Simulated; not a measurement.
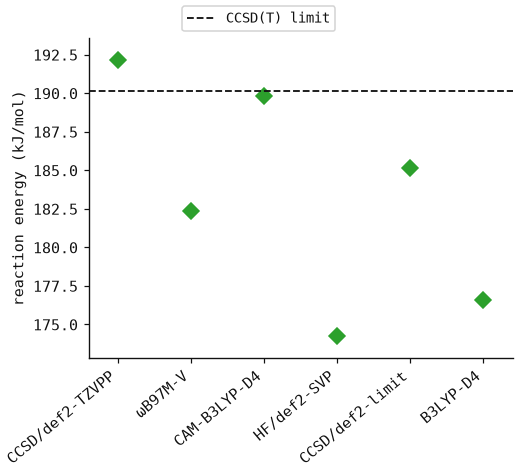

Electronic reaction energy of CH₆GeO (C[O][GeH3]) → CH₄O (CO) + GeH₂ ([GeH2]) [singlet] (SMILES in brackets) at several levels (functionals in def2-TZVPP unless a basis is named), isolated molecules at PBE0-D4 triple-zeta geometries, minima by their frequencies, no zero-point or thermal terms. The line is frozen-core CCSD(T) at the basis limit (MP2 extrapolated from triple and quadruple zeta, plus CCSD(T) less MP2 in a smaller set). The distance of CCSD/def2-TZVPP and HF/def2-SVP to the limit includes basis error. The limit lies 7.0 kJ/mol from CCSD(T)/def2-TZVPP, so the line itself is uncertain by a part of that.

Which level comes closest to the line (CCSD(T) limit), and which misses most?

Answer. Closest CAM-B3LYP-D4 (189.8 kJ/mol), against 190.2 kJ/mol; farthest HF/def2-SVP (174.2 kJ/mol).

What range do the values span, the line included?

Answer. From 174.2 kJ/mol (HF/def2-SVP) to 192.1 kJ/mol (CCSD/def2-TZVPP).

Caveats: no scalar relativity up to krypton; outer-core shells are correlated without core-valence functions, which makes the correlated values less sure.
